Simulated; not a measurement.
# Where K sits on Fe(100)

K atoms on one face of a Fe(100) slab of five planes, one for every four atoms of the outermost plane. The atoms were relaxed with PBE. Deeper planes are drawn paler.

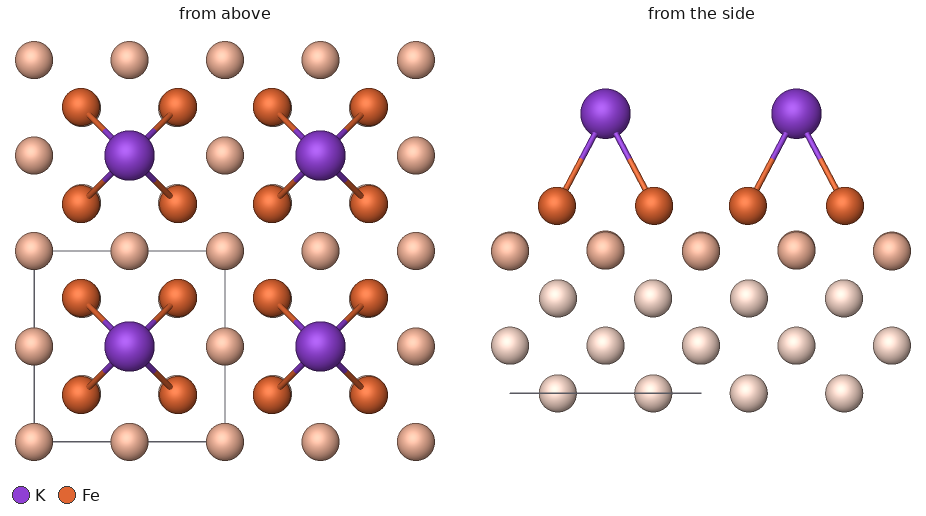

Each K sits in a hollow between four atoms, 2.77 Å above the outermost plane of Fe, with K–Fe distances of 3.46 Å. Whether another site would be lower in energy isn't told by this run.

Run time: 12 min on 4 threads of Arm Neoverse V1, shared host (relaxation of atoms and DOS, PBE, spin-polarised, KFe20, 21 atoms, k-mesh 5×5×1, cutoff 420 eV).
